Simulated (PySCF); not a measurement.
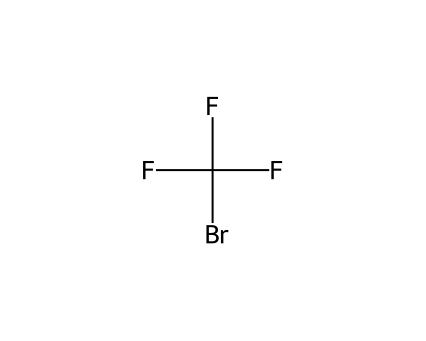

The computed structure is the end point of a PBE0-D3(BJ)/def2-SVP optimisation. No frequency run is at hand to confirm it as a minimum. Level of theory: PBE0-D3(BJ)/def2-SVP, gas phase (PySCF 2.14.0).

Predict the main results.

The species is CBrF3 (`FC(F)(F)Br`).
- rotational constants: 5.784, 2.097, 2.096 GHz

Run time: the PBE0-D3(BJ)/def2-SVP geometry optimisation behind this (5 atoms in its input) needed 13 s of wall time on one thread of Intel Xeon Platinum 8259CL, with a peak memory of 0.37 GiB. The host was shared, so the time is rough.
